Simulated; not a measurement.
F$_{2}$H$_{2}$NSTa

Input file:

```
crystal:
  periodic: [false, false, false]
  atoms:
    - {symbol: N, position_ang: [-0.893768, 0.631677, 0.487755]}
    - {symbol: Ta, position_ang: [0.568116, -0.426256, -0.248754]}
    - {symbol: F, position_ang: [2.162262, -0.005608, 0.637636]}
    - {symbol: F, position_ang: [0.203612, -2.248942, -0.027678]}
    - {symbol: S, position_ang: [0.662821, 0.109741, -2.334642]}
    - {symbol: H, position_ang: [-1.171591, 0.585886, 1.459881]}
    - {symbol: H, position_ang: [-1.470252, 1.285502, -0.019799]}
basis:
  gaussian: {orbitals: def2-TZVPP}
hamiltonian: {xc: pbe0, dispersion: d4}
output: {orbitals: {seedname: orbitals}}
```

Run with:

```sh
dft run in.yaml --threads 4 --pin off --events-out ev --progress --plain --max-ram 10444MiB
```

Geometry: PBE0-D4/def2-TZVP; core potentials replace the inner electrons of Ta.

The calculation used RKS PBE0-D4/def2-TZVPP.

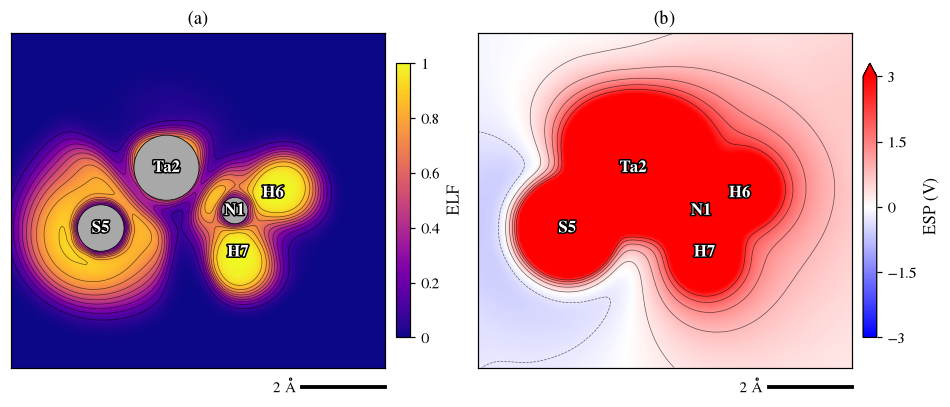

Figure 1. (a) electron localisation function; (b) molecular electrostatic potential on the plane of atoms Ta2, N1 and H7. Grey discs cover the atomic cores in the ELF map.

**Interpret the plot.**

The plane passes through N, Ta, S and H nuclei.
Ta–N (1.95 Å): the ELF peaks at about 0.85 in the valence shell of N, 0.6 Å from its nucleus, and is about 0.35 at the midpoint.
Ta–S (2.16 Å): the ELF peaks at about 0.75 in the valence shell of S, 0.8 Å from its nucleus, and is about 0.50 at the midpoint.
N–H (1.01 Å): the ELF climbs to about 1 towards the hydrogen, as it does in any bond to H; an ordinary covalent bond to hydrogen.
In this plane, outside the dense part of the molecule, the potential is most negative (−0.6 V) near S5.

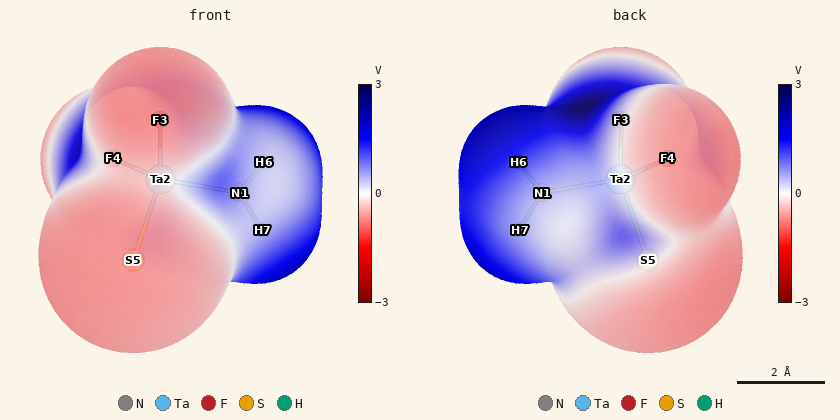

Figure 2. The molecular electrostatic potential painted on the density surface at 0.001 e/bohr³, seen from the front and from behind; red is negative and blue positive.

**Where is the surface potential most negative and most positive?**

The most negative region (about −0.7 V) lies over F3 and F4, the most positive (about +2.5 V) over Ta2.

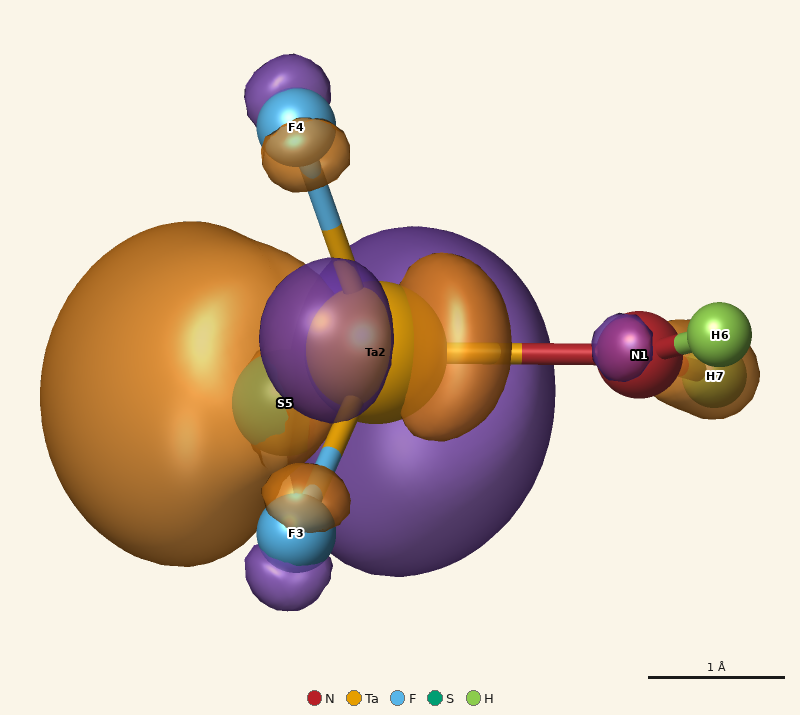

Figure 3. The HOMO−1 at ±0.1 Å⁻³ᐟ² (orange and purple are the two phases), seen from one side.

**Where does this orbital lie, and at what energy?**

It lies mainly on S5 (about 70 %) and Ta2 (about 25 %). Its energy is −7.96 eV.

Timing: the PBE0-D4/def2-TZVPP single point behind this (7 atoms in its input) took 2.6 s of wall time on 4 threads of Arm Neoverse V2. The host was shared with other jobs. The program was a development build.
